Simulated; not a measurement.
# The potential across Cs/Al(110)

A slab of Cs/Al(110) between vacuum on both sides (PBEsol, 4 × 5 k-points in the plane). The curve is the electrostatic potential energy of an electron, averaged over planes parallel to the surface; zero is the Fermi level.

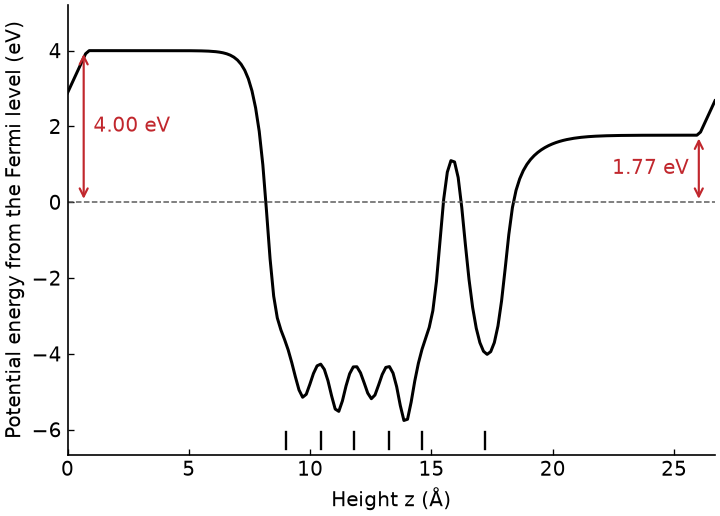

Away from the slab the potential is flat, and its height above the Fermi level is the work function: 1.77 eV on the upper face and 4.00 eV on the lower one. The difference of 2.23 eV is the step that the slab's dipole makes between its two sides. The kink at the cell's edge is the counter-step of the dipole correction. The ticks at the foot mark the six atomic layers, the adsorbate among them, 8.2 Å from the first to the last. There is one Cs atom to 23.2 Å² of surface. Cs sits on the upper face alone. The lower face is bare. Near the atoms the curve depends on how their cores are smoothed; only its flat parts count here. With so few layers the work function can still change by about a tenth of an eV as the slab grows.

Values given without a source come from calculations.

Cost of the run (relaxation of atoms and DOS, PBEsol, CsAl10, 22 atoms, k-mesh 4×5×1, cutoff 420 eV): 3 min of wall time on 4 threads of Arm Neoverse V1, shared host.
